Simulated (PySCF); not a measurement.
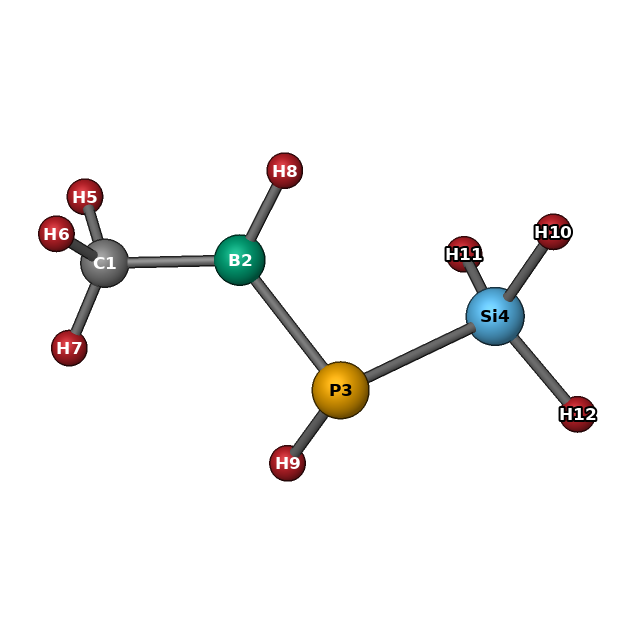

The questions are on Hirshfeld charges. The geometry was computed by an optimisation with PBE0-D3(BJ)/def2-SVP. No frequency run is at hand to confirm it as a minimum. Method: PBE0/pcSseg-1 in chloroform (IEF-PCM) (PySCF 2.14.0).

Give the Hirshfeld charges atom by atom.

```
atom  value (e)
  C1      −0.19
  B2       0.10
  P3      −0.05
 Si4       0.26
  H5       0.06
  H6       0.05
  H7       0.04
  H8      −0.06
  H9       0.00
 H10      −0.07
 H11      −0.07
 H12      −0.07
```

The PBE0/pcSseg-1 NMR shielding run behind this (12 atoms in its input) took 14 s of wall time on one thread of Intel Xeon Platinum 8175M, with a peak memory of 0.68 GiB. The host was shared with other jobs.
